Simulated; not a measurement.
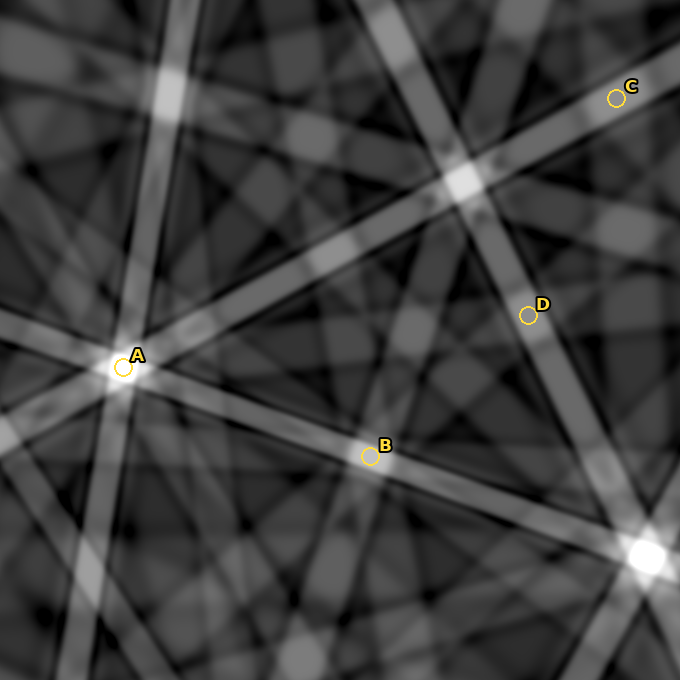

Simulated Kikuchi (electron backscatter) pattern at 15 kV: kinematic bands of width 2θ(Bragg) in gnomonic projection, seen from the camera side; the frame spans ±31° from its centre. Crystal: ThSi2Rh2, space group I4/mmm (No. 139), a = 4.127 Å, c = 10.809 Å. Structure: the input geometry of an electronic-structure calculation (not necessarily at equilibrium).

Pole A is [201] and pole B is [111].

**Index the poles C and D.**

C is [-203], 51.7° from A and 39.7° from B. D is [023], 39.6° from A and 20.7° from B.

**Which band joins A and B, and how wide is it?**

It comes from the planes common to both zones. The strongest order is 1 1 -2 with d = 2.568 Å, so the band is 2θ = 2.2° wide (λ = 0.0994 Å). Other orders of the same planes (2 2 -4) lie on the same centre line with other widths.

Cost: the PBE single point behind this (5 atoms in its input) took 0.49 s of wall time on 8 threads of AMD EPYC 9R45 (Zen 5), with a peak memory of 0.59 GiB. The host was shared, and the program was a development build.
